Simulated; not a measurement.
**Run report: GeClF₃, molecular dynamics (part 1 of 3)**

- system: GeClF₃
- method: RKS PBE0/def2-SVP

It belongs to a series of runs on one base structure; here: dynamics from the start. Figures and captions count atoms from 1; the log counts them from 0 in places.

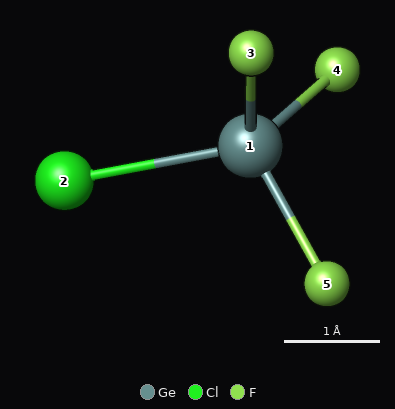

Figure 1. The starting structure (ball-and-stick view, seen at a tilt; atoms are numbered from 1 in the order of the input). Sticks mark near contacts.

Input:
```yaml
crystal:
  periodic: [false, false, false]
  atoms:
    - { symbol: Ge, position_ang: [0.000315, 0.0, 0.059625] }
    - { symbol: Cl, position_ang: [6.3e-05, 0.0, 2.157661] }
    - { symbol: F, position_ang: [1.589198, 0.0, -0.558351] }
    - { symbol: F, position_ang: [-0.793988, 1.376003, -0.558567] }
    - { symbol: F, position_ang: [-0.793988, -1.376003, -0.558567] }
basis:
  gaussian: { orbitals: def2-SVP }
hamiltonian:
  xc: pbe0
md:
  timestep: 1.0
  n_steps: 300
  ensemble: nve
  temperature: 300.0
  initial_velocities: maxwell_boltzmann
  seed: 228471
```

Command:
```bash
dft run input.yaml --threads 1 --pin off --max-ram 2048MiB --backend cpu --events-out ev --progress --plain --runs-dir out
```

What the program printed:
```
Engine: dft, aarch64-unknown-linux-gnu
Functional definition: PBE0
  parameter a = 0.25
  parameter kappa = 0.804
  parameter beta = 0.06672455060314922
  exchange = (1 - a)*pbe_x(kappa = kappa, mu = beta*pi^2/3) + a*exact_x
  correlation = pbe_c(beta = beta)
918 factors; integrals over basis functions are off by at most 3.7e-4 eV
mean field evaluation 1: about -77154.8020 eV, gradient 5.2e1 eV
mean field evaluation 2: about -77148.2537 eV, gradient 8.6e1 eV
mean field evaluation 4: about -77159.0007 eV, gradient 1.3e0 eV
mean field evaluation 8: about -77159.0234 eV, gradient 2.3e-2 eV
mean field -77159.02340869 eV, -2835.5418100049 hartree, gradient 6.3e-5 eV, S^2 0.000000; 0 other end points of the search recorded, 0 dependent functions left out
the calculation of the forces begins
reference -77159.02342861 eV, -2835.5418107368 hartree; 38, 38 occupied and 54, 54 virtual orbitals, 918 factors
md step     0: t =     0.00 fs  T =   300.0 K  F+E_penalty+E_count = -77159.02340869 eV  E_kin = 0.116334 eV  conserved = -77158.90707469 eV  (26 SCF iters)
these checks for a lower state are left out or cut short: starts, cluster_reference, orbital_swaps, neighbouring_geometries, increment
918 factors; integrals over basis functions are off by at most 3.7e-4 eV
mean field evaluation 16: about -77159.0031 eV, gradient 6.6e-1 eV
mean field -77159.02231619 eV, -2835.5417698563 hartree, gradient 1.6e-5 eV, S^2 0.000000; 0 other end points of the search recorded, 0 dependent functions left out
the calculation of the forces begins
reference -77159.02233609 eV, -2835.5417705877 hartree; 38, 38 occupied and 54, 54 virtual orbitals, 918 factors
md step     1: t =     1.00 fs  T =   297.2 K  F+E_penalty+E_count = -77159.02231619 eV  E_kin = 0.115247 eV  conserved = -77158.90706903 eV  (30 SCF iters)
[... from here on the SCF iterations and repeated set-up lines of each step are left out, up to the last step ...]
md step     2: t =     2.00 fs  T =   288.9 K  F+E_penalty+E_count = -77159.01909921 eV  E_kin = 0.112046 eV  conserved = -77158.90705337 eV  (30 SCF iters)
md step     3: t =     3.00 fs  T =   275.9 K  F+E_penalty+E_count = -77159.01400640 eV  E_kin = 0.106977 eV  conserved = -77158.90702904 eV  (30 SCF iters)
md step     4: t =     4.00 fs  T =   259.0 K  F+E_penalty+E_count = -77159.00742429 eV  E_kin = 0.100426 eV  conserved = -77158.90699817 eV  (31 SCF iters)
md step     5: t =     5.00 fs  T =   239.5 K  F+E_penalty+E_count = -77158.99984385 eV  E_kin = 0.092880 eV  conserved = -77158.90696337 eV  (31 SCF iters)
md step     6: t =     6.00 fs  T =   218.9 K  F+E_penalty+E_count = -77158.99181872 eV  E_kin = 0.084891 eV  conserved = -77158.90692760 eV  (23 SCF iters)
md step     7: t =     7.00 fs  T =   198.6 K  F+E_penalty+E_count = -77158.98391808 eV  E_kin = 0.077024 eV  conserved = -77158.90689390 eV  (24 SCF iters)
md step     8: t =     8.00 fs  T =   180.0 K  F+E_penalty+E_count = -77158.97667825 eV  E_kin = 0.069813 eV  conserved = -77158.90686512 eV  (24 SCF iters)
md step     9: t =     9.00 fs  T =   164.3 K  F+E_penalty+E_count = -77158.97055738 eV  E_kin = 0.063714 eV  conserved = -77158.90684365 eV  (24 SCF iters)
md step    10: t =    10.00 fs  T =   152.3 K  F+E_penalty+E_count = -77158.96589743 eV  E_kin = 0.059066 eV  conserved = -77158.90683118 eV  (24 SCF iters)
md step    11: t =    11.00 fs  T =   144.6 K  F+E_penalty+E_count = -77158.96289732 eV  E_kin = 0.056069 eV  conserved = -77158.90682853 eV  (24 SCF iters)
md step    12: t =    12.00 fs  T =   141.2 K  F+E_penalty+E_count = -77158.96159954 eV  E_kin = 0.054764 eV  conserved = -77158.90683550 eV  (24 SCF iters)
md step    13: t =    13.00 fs  T =   141.9 K  F+E_penalty+E_count = -77158.96189193 eV  E_kin = 0.055041 eV  conserved = -77158.90685130 eV  (24 SCF iters)
md step    14: t =    14.00 fs  T =   146.1 K  F+E_penalty+E_count = -77158.96352249 eV  E_kin = 0.056648 eV  conserved = -77158.90687412 eV  (24 SCF iters)
md step    15: t =    15.00 fs  T =   152.7 K  F+E_penalty+E_count = -77158.96612690 eV  E_kin = 0.059225 eV  conserved = -77158.90690169 eV  (24 SCF iters)
md step    16: t =    16.00 fs  T =   160.7 K  F+E_penalty+E_count = -77158.96926416 eV  E_kin = 0.062333 eV  conserved = -77158.90693149 eV  (24 SCF iters)
md step    17: t =    17.00 fs  T =   168.9 K  F+E_penalty+E_count = -77158.97245685 eV  E_kin = 0.065496 eV  conserved = -77158.90696093 eV  (24 SCF iters)
md step    18: t =    18.00 fs  T =   176.0 K  F+E_penalty+E_count = -77158.97523230 eV  E_kin = 0.068245 eV  conserved = -77158.90698764 eV  (31 SCF iters)
md step    19: t =    19.00 fs  T =   180.9 K  F+E_penalty+E_count = -77158.97716115 eV  E_kin = 0.070152 eV  conserved = -77158.90700953 eV  (27 SCF iters)
md step    20: t =    20.00 fs  T =   182.7 K  F+E_penalty+E_count = -77158.97789088 eV  E_kin = 0.070866 eV  conserved = -77158.90702497 eV  (31 SCF iters)
md step    21: t =    21.00 fs  T =   180.9 K  F+E_penalty+E_count = -77158.97717226 eV  E_kin = 0.070139 eV  conserved = -77158.90703283 eV  (31 SCF iters)
md step    22: t =    22.00 fs  T =   175.0 K  F+E_penalty+E_count = -77158.97487791 eV  E_kin = 0.067845 eV  conserved = -77158.90703259 eV  (30 SCF iters)
md step    23: t =    23.00 fs  T =   165.0 K  F+E_penalty+E_count = -77158.97101157 eV  E_kin = 0.063987 eV  conserved = -77158.90702407 eV  (29 SCF iters)
md step    24: t =    24.00 fs  T =   151.4 K  F+E_penalty+E_count = -77158.96570918 eV  E_kin = 0.058701 eV  conserved = -77158.90700787 eV  (29 SCF iters)
md step    25: t =    25.00 fs  T =   134.7 K  F+E_penalty+E_count = -77158.95922982 eV  E_kin = 0.052245 eV  conserved = -77158.90698508 eV  (31 SCF iters)
md step    26: t =    26.00 fs  T =   116.0 K  F+E_penalty+E_count = -77158.95193822 eV  E_kin = 0.044981 eV  conserved = -77158.90695729 eV  (24 SCF iters)
md step    27: t =    27.00 fs  T =    96.3 K  F+E_penalty+E_count = -77158.94427870 eV  E_kin = 0.037352 eV  conserved = -77158.90692657 eV  (23 SCF iters)
md step    28: t =    28.00 fs  T =    77.0 K  F+E_penalty+E_count = -77158.93674199 eV  E_kin = 0.029847 eV  conserved = -77158.90689532 eV  (24 SCF iters)
md step    29: t =    29.00 fs  T =    59.2 K  F+E_penalty+E_count = -77158.92982681 eV  E_kin = 0.022961 eV  conserved = -77158.90686610 eV  (25 SCF iters)
md step    30: t =    30.00 fs  T =    44.2 K  F+E_penalty+E_count = -77158.92399886 eV  E_kin = 0.017157 eV  conserved = -77158.90684144 eV  (23 SCF iters)
md step    31: t =    31.00 fs  T =    33.1 K  F+E_penalty+E_count = -77158.91965068 eV  E_kin = 0.012827 eV  conserved = -77158.90682359 eV  (24 SCF iters)
md step    32: t =    32.00 fs  T =    26.4 K  F+E_penalty+E_count = -77158.91706601 eV  E_kin = 0.010252 eV  conserved = -77158.90681428 eV  (24 SCF iters)
md step    33: t =    33.00 fs  T =    24.7 K  F+E_penalty+E_count = -77158.91639263 eV  E_kin = 0.009578 eV  conserved = -77158.90681451 eV  (24 SCF iters)
md step    34: t =    34.00 fs  T =    27.9 K  F+E_penalty+E_count = -77158.91762656 eV  E_kin = 0.010802 eV  conserved = -77158.90682442 eV  (24 SCF iters)
md step    35: t =    35.00 fs  T =    35.5 K  F+E_penalty+E_count = -77158.92061017 eV  E_kin = 0.013767 eV  conserved = -77158.90684324 eV  (24 SCF iters)
md step    36: t =    36.00 fs  T =    46.9 K  F+E_penalty+E_count = -77158.92504452 eV  E_kin = 0.018175 eV  conserved = -77158.90686932 eV  (24 SCF iters)
md step    37: t =    37.00 fs  T =    60.9 K  F+E_penalty+E_count = -77158.93051548 eV  E_kin = 0.023615 eV  conserved = -77158.90690032 eV  (24 SCF iters)
md step    38: t =    38.00 fs  T =    76.3 K  F+E_penalty+E_count = -77158.93653092 eV  E_kin = 0.029598 eV  conserved = -77158.90693341 eV  (24 SCF iters)
md step    39: t =    39.00 fs  T =    91.8 K  F+E_penalty+E_count = -77158.94256557 eV  E_kin = 0.035600 eV  conserved = -77158.90696554 eV  (24 SCF iters)
md step    40: t =    40.00 fs  T =   106.0 K  F+E_penalty+E_count = -77158.94810914 eV  E_kin = 0.041115 eV  conserved = -77158.90699379 eV  (27 SCF iters)
md step    41: t =    41.00 fs  T =   117.8 K  F+E_penalty+E_count = -77158.95271291 eV  E_kin = 0.045697 eV  conserved = -77158.90701555 eV  (30 SCF iters)
md step    42: t =    42.00 fs  T =   126.4 K  F+E_penalty+E_count = -77158.95603065 eV  E_kin = 0.049002 eV  conserved = -77158.90702891 eV  (30 SCF iters)
md step    43: t =    43.00 fs  T =   131.0 K  F+E_penalty+E_count = -77158.95784963 eV  E_kin = 0.050817 eV  conserved = -77158.90703266 eV  (30 SCF iters)
md step    44: t =    44.00 fs  T =   131.7 K  F+E_penalty+E_count = -77158.95810929 eV  E_kin = 0.051083 eV  conserved = -77158.90702655 eV  (30 SCF iters)
md step    45: t =    45.00 fs  T =   128.7 K  F+E_penalty+E_count = -77158.95690539 eV  E_kin = 0.049894 eV  conserved = -77158.90701127 eV  (30 SCF iters)
md step    46: t =    46.00 fs  T =   122.5 K  F+E_penalty+E_count = -77158.95447945 eV  E_kin = 0.047491 eV  conserved = -77158.90698833 eV  (29 SCF iters)
md step    47: t =    47.00 fs  T =   114.1 K  F+E_penalty+E_count = -77158.95119416 eV  E_kin = 0.044234 eV  conserved = -77158.90696002 eV  (24 SCF iters)
md step    48: t =    48.00 fs  T =   104.6 K  F+E_penalty+E_count = -77158.94749725 eV  E_kin = 0.040568 eV  conserved = -77158.90692916 eV  (24 SCF iters)
md step    49: t =    49.00 fs  T =    95.4 K  F+E_penalty+E_count = -77158.94387714 eV  E_kin = 0.036978 eV  conserved = -77158.90689877 eV  (25 SCF iters)
md step    50: t =    50.00 fs  T =    87.5 K  F+E_penalty+E_count = -77158.94081513 eV  E_kin = 0.033943 eV  conserved = -77158.90687178 eV  (24 SCF iters)
md step    51: t =    51.00 fs  T =    82.2 K  F+E_penalty+E_count = -77158.93873917 eV  E_kin = 0.031888 eV  conserved = -77158.90685069 eV  (24 SCF iters)
md step    52: t =    52.00 fs  T =    80.3 K  F+E_penalty+E_count = -77158.93798410 eV  E_kin = 0.031147 eV  conserved = -77158.90683732 eV  (24 SCF iters)
md step    53: t =    53.00 fs  T =    82.3 K  F+E_penalty+E_count = -77158.93876276 eV  E_kin = 0.031930 eV  conserved = -77158.90683265 eV  (24 SCF iters)
md step    54: t =    54.00 fs  T =    88.5 K  F+E_penalty+E_count = -77158.94115028 eV  E_kin = 0.034314 eV  conserved = -77158.90683672 eV  (24 SCF iters)
md step    55: t =    55.00 fs  T =    98.6 K  F+E_penalty+E_count = -77158.94508285 eV  E_kin = 0.038234 eV  conserved = -77158.90684874 eV  (23 SCF iters)
md step    56: t =    56.00 fs  T =   112.2 K  F+E_penalty+E_count = -77158.95036964 eV  E_kin = 0.043502 eV  conserved = -77158.90686726 eV  (25 SCF iters)
md step    57: t =    57.00 fs  T =   128.5 K  F+E_penalty+E_count = -77158.95671552 eV  E_kin = 0.049825 eV  conserved = -77158.90689036 eV  (24 SCF iters)
md step    58: t =    58.00 fs  T =   146.6 K  F+E_penalty+E_count = -77158.96375081 eV  E_kin = 0.056835 eV  conserved = -77158.90691598 eV  (24 SCF iters)
md step    59: t =    59.00 fs  T =   165.4 K  F+E_penalty+E_count = -77158.97106449 eV  E_kin = 0.064122 eV  conserved = -77158.90694204 eV  (23 SCF iters)
md step    60: t =    60.00 fs  T =   183.8 K  F+E_penalty+E_count = -77158.97823714 eV  E_kin = 0.071270 eV  conserved = -77158.90696669 eV  (24 SCF iters)
md step    61: t =    61.00 fs  T =   200.8 K  F+E_penalty+E_count = -77158.98487109 eV  E_kin = 0.077883 eV  conserved = -77158.90698834 eV  (24 SCF iters)
md step    62: t =    62.00 fs  T =   215.6 K  F+E_penalty+E_count = -77158.99061604 eV  E_kin = 0.083610 eV  conserved = -77158.90700579 eV  (28 SCF iters)
md step    63: t =    63.00 fs  T =   227.4 K  F+E_penalty+E_count = -77158.99518937 eV  E_kin = 0.088171 eV  conserved = -77158.90701816 eV  (29 SCF iters)
md step    64: t =    64.00 fs  T =   235.6 K  F+E_penalty+E_count = -77158.99839096 eV  E_kin = 0.091366 eV  conserved = -77158.90702482 eV  (30 SCF iters)
md step    65: t =    65.00 fs  T =   240.1 K  F+E_penalty+E_count = -77159.00011298 eV  E_kin = 0.093087 eV  conserved = -77158.90702551 eV  (30 SCF iters)
md step    66: t =    66.00 fs  T =   240.7 K  F+E_penalty+E_count = -77159.00034466 eV  E_kin = 0.093324 eV  conserved = -77158.90702017 eV  (29 SCF iters)
md step    67: t =    67.00 fs  T =   237.7 K  F+E_penalty+E_count = -77158.99917252 eV  E_kin = 0.092163 eV  conserved = -77158.90700916 eV  (31 SCF iters)
md step    68: t =    68.00 fs  T =   231.5 K  F+E_penalty+E_count = -77158.99677538 eV  E_kin = 0.089782 eV  conserved = -77158.90699303 eV  (31 SCF iters)
md step    69: t =    69.00 fs  T =   222.9 K  F+E_penalty+E_count = -77158.99341442 eV  E_kin = 0.086442 eV  conserved = -77158.90697269 eV  (30 SCF iters)
md step    70: t =    70.00 fs  T =   212.7 K  F+E_penalty+E_count = -77158.98941758 eV  E_kin = 0.082468 eV  conserved = -77158.90694950 eV  (24 SCF iters)
md step    71: t =    71.00 fs  T =   201.7 K  F+E_penalty+E_count = -77158.98515792 eV  E_kin = 0.078233 eV  conserved = -77158.90692509 eV  (24 SCF iters)
md step    72: t =    72.00 fs  T =   191.2 K  F+E_penalty+E_count = -77158.98102679 eV  E_kin = 0.074125 eV  conserved = -77158.90690140 eV  (24 SCF iters)
md step    73: t =    73.00 fs  T =   181.9 K  F+E_penalty+E_count = -77158.97740258 eV  E_kin = 0.070522 eV  conserved = -77158.90688055 eV  (23 SCF iters)
md step    74: t =    74.00 fs  T =   174.7 K  F+E_penalty+E_count = -77158.97461733 eV  E_kin = 0.067753 eV  conserved = -77158.90686459 eV  (25 SCF iters)
md step    75: t =    75.00 fs  T =   170.4 K  F+E_penalty+E_count = -77158.97292405 eV  E_kin = 0.066069 eV  conserved = -77158.90685536 eV  (25 SCF iters)
md step    76: t =    76.00 fs  T =   169.2 K  F+E_penalty+E_count = -77158.97246847 eV  E_kin = 0.065614 eV  conserved = -77158.90685416 eV  (25 SCF iters)
md step    77: t =    77.00 fs  T =   171.2 K  F+E_penalty+E_count = -77158.97326888 eV  E_kin = 0.066407 eV  conserved = -77158.90686159 eV  (23 SCF iters)
md step    78: t =    78.00 fs  T =   176.2 K  F+E_penalty+E_count = -77158.97520744 eV  E_kin = 0.068330 eV  conserved = -77158.90687736 eV  (24 SCF iters)
md step    79: t =    79.00 fs  T =   183.4 K  F+E_penalty+E_count = -77158.97803519 eV  E_kin = 0.071135 eV  conserved = -77158.90690027 eV  (24 SCF iters)
md step    80: t =    80.00 fs  T =   192.0 K  F+E_penalty+E_count = -77158.98139163 eV  E_kin = 0.074463 eV  conserved = -77158.90692828 eV  (23 SCF iters)
md step    81: t =    81.00 fs  T =   200.8 K  F+E_penalty+E_count = -77158.98483742 eV  E_kin = 0.077879 eV  conserved = -77158.90695860 eV  (31 SCF iters)
md step    82: t =    82.00 fs  T =   208.6 K  F+E_penalty+E_count = -77158.98789800 eV  E_kin = 0.080910 eV  conserved = -77158.90698811 eV  (31 SCF iters)
md step    83: t =    83.00 fs  T =   214.3 K  F+E_penalty+E_count = -77158.99011284 eV  E_kin = 0.083099 eV  conserved = -77158.90701359 eV  (27 SCF iters)
md step    84: t =    84.00 fs  T =   216.8 K  F+E_penalty+E_count = -77158.99108567 eV  E_kin = 0.084053 eV  conserved = -77158.90703221 eV  (31 SCF iters)
md step    85: t =    85.00 fs  T =   215.3 K  F+E_penalty+E_count = -77158.99052951 eV  E_kin = 0.083488 eV  conserved = -77158.90704171 eV  (31 SCF iters)
md step    86: t =    86.00 fs  T =   209.6 K  F+E_penalty+E_count = -77158.98830132 eV  E_kin = 0.081261 eV  conserved = -77158.90704082 eV  (30 SCF iters)
md step    87: t =    87.00 fs  T =   199.6 K  F+E_penalty+E_count = -77158.98442192 eV  E_kin = 0.077393 eV  conserved = -77158.90702935 eV  (31 SCF iters)
md step    88: t =    88.00 fs  T =   185.9 K  F+E_penalty+E_count = -77158.97907827 eV  E_kin = 0.072070 eV  conserved = -77158.90700833 eV  (31 SCF iters)
md step    89: t =    89.00 fs  T =   169.2 K  F+E_penalty+E_count = -77158.97260740 eV  E_kin = 0.065628 eV  conserved = -77158.90697988 eV  (31 SCF iters)
md step    90: t =    90.00 fs  T =   150.9 K  F+E_penalty+E_count = -77158.96546315 eV  E_kin = 0.058516 eV  conserved = -77158.90694687 eV  (31 SCF iters)
md step    91: t =    91.00 fs  T =   132.2 K  F+E_penalty+E_count = -77158.95816986 eV  E_kin = 0.051257 eV  conserved = -77158.90691282 eV  (24 SCF iters)
md step    92: t =    92.00 fs  T =   114.5 K  F+E_penalty+E_count = -77158.95126763 eV  E_kin = 0.044386 eV  conserved = -77158.90688129 eV  (25 SCF iters)
md step    93: t =    93.00 fs  T =    99.0 K  F+E_penalty+E_count = -77158.94525659 eV  E_kin = 0.038401 eV  conserved = -77158.90685546 eV  (24 SCF iters)
md step    94: t =    94.00 fs  T =    86.9 K  F+E_penalty+E_count = -77158.94054659 eV  E_kin = 0.033709 eV  conserved = -77158.90683777 eV  (24 SCF iters)
md step    95: t =    95.00 fs  T =    78.9 K  F+E_penalty+E_count = -77158.93741871 eV  E_kin = 0.030589 eV  conserved = -77158.90682963 eV  (23 SCF iters)
md step    96: t =    96.00 fs  T =    75.2 K  F+E_penalty+E_count = -77158.93600271 eV  E_kin = 0.029171 eV  conserved = -77158.90683133 eV  (23 SCF iters)
md step    97: t =    97.00 fs  T =    75.9 K  F+E_penalty+E_count = -77158.93627222 eV  E_kin = 0.029430 eV  conserved = -77158.90684204 eV  (24 SCF iters)
md step    98: t =    98.00 fs  T =    80.4 K  F+E_penalty+E_count = -77158.93805691 eV  E_kin = 0.031197 eV  conserved = -77158.90686011 eV  (24 SCF iters)
md step    99: t =    99.00 fs  T =    88.2 K  F+E_penalty+E_count = -77158.94106834 eV  E_kin = 0.034185 eV  conserved = -77158.90688328 eV  (23 SCF iters)
md step   100: t =   100.00 fs  T =    98.1 K  F+E_penalty+E_count = -77158.94493512 eV  E_kin = 0.038026 eV  conserved = -77158.90690908 eV  (24 SCF iters)
md step   101: t =   101.00 fs  T =   109.1 K  F+E_penalty+E_count = -77158.94924199 eV  E_kin = 0.042307 eV  conserved = -77158.90693509 eV  (25 SCF iters)
md step   102: t =   102.00 fs  T =   120.2 K  F+E_penalty+E_count = -77158.95356849 eV  E_kin = 0.046609 eV  conserved = -77158.90695918 eV  (25 SCF iters)
md step   103: t =   103.00 fs  T =   130.3 K  F+E_penalty+E_count = -77158.95752338 eV  E_kin = 0.050544 eV  conserved = -77158.90697962 eV  (24 SCF iters)
md step   104: t =   104.00 fs  T =   138.7 K  F+E_penalty+E_count = -77158.96077286 eV  E_kin = 0.053778 eV  conserved = -77158.90699516 eV  (27 SCF iters)
md step   105: t =   105.00 fs  T =   144.6 K  F+E_penalty+E_count = -77158.96306155 eV  E_kin = 0.056057 eV  conserved = -77158.90700500 eV  (31 SCF iters)
md step   106: t =   106.00 fs  T =   147.6 K  F+E_penalty+E_count = -77158.96422621 eV  E_kin = 0.057218 eV  conserved = -77158.90700870 eV  (30 SCF iters)
md step   107: t =   107.00 fs  T =   147.5 K  F+E_penalty+E_count = -77158.96420312 eV  E_kin = 0.057197 eV  conserved = -77158.90700621 eV  (31 SCF iters)
md step   108: t =   108.00 fs  T =   144.5 K  F+E_penalty+E_count = -77158.96302930 eV  E_kin = 0.056032 eV  conserved = -77158.90699773 eV  (31 SCF iters)
md step   109: t =   109.00 fs  T =   138.9 K  F+E_penalty+E_count = -77158.96083882 eV  E_kin = 0.053855 eV  conserved = -77158.90698388 eV  (31 SCF iters)
md step   110: t =   110.00 fs  T =   131.2 K  F+E_penalty+E_count = -77158.95785360 eV  E_kin = 0.050888 eV  conserved = -77158.90696547 eV  (24 SCF iters)
md step   111: t =   111.00 fs  T =   122.3 K  F+E_penalty+E_count = -77158.95436970 eV  E_kin = 0.047426 eV  conserved = -77158.90694362 eV  (24 SCF iters)
md step   112: t =   112.00 fs  T =   113.0 K  F+E_penalty+E_count = -77158.95073842 eV  E_kin = 0.043819 eV  conserved = -77158.90691980 eV  (24 SCF iters)
md step   113: t =   113.00 fs  T =   104.3 K  F+E_penalty+E_count = -77158.94734256 eV  E_kin = 0.040447 eV  conserved = -77158.90689571 eV  (24 SCF iters)
md step   114: t =   114.00 fs  T =    97.2 K  F+E_penalty+E_count = -77158.94456843 eV  E_kin = 0.037695 eV  conserved = -77158.90687328 eV  (25 SCF iters)
```

Cost: the PBE0/def2-SVP dynamics run behind this (5 atoms in its input) took 22 min (wall time) on one thread of Arm Neoverse V1, with a peak memory of 0.2 GiB. The host was shared with other jobs. The program was a development build.
